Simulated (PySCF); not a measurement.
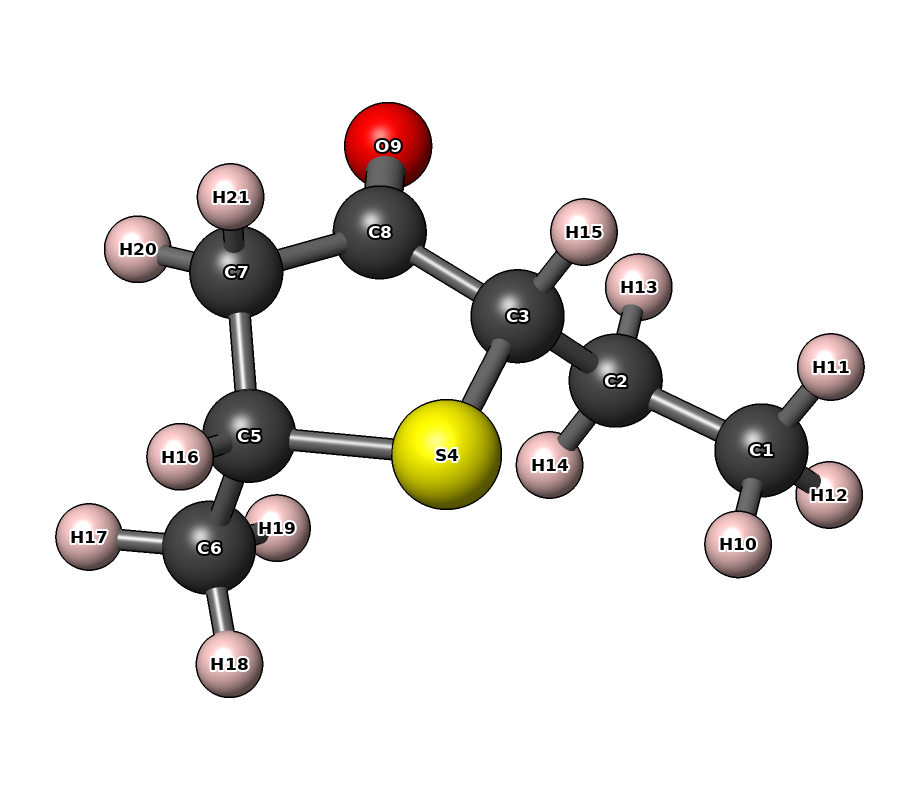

The thickness of each stick grows with its Mayer bond order. The computed structure is the end point of a PBE0-D3(BJ)/def2-SVP optimisation. No frequency run is at hand to confirm it as a minimum. Method: PBE0/pcSseg-1 in dichloromethane (IEF-PCM) (PySCF 2.14.0).

**Which bond between heavy atoms has the highest Mayer bond order?**

C8–O9, 2.00, at a length of 1.202 Å.

List the Mayer bond orders of C1–C2, C2–C3, C3–S4, C3–C8, S4–C5, C5–C6, C5–C7, C7–C8, C8–O9 (bonds between heavy atoms, one of each equivalent set).

```
 bond  Mayer order  length (Å)
C1–C2         1.07       1.517
C2–C3         0.96       1.525
C3–S4         1.00       1.826
C3–C8         0.90       1.532
S4–C5         0.98       1.844
C5–C6         0.98       1.519
C5–C7         0.99       1.521
C7–C8         1.01       1.514
C8–O9         2.00       1.202
```

Time and hardware: the PBE0/pcSseg-1 NMR shielding run behind this (21 atoms in its input) needed 2 min of wall time on one thread (processor not recorded).
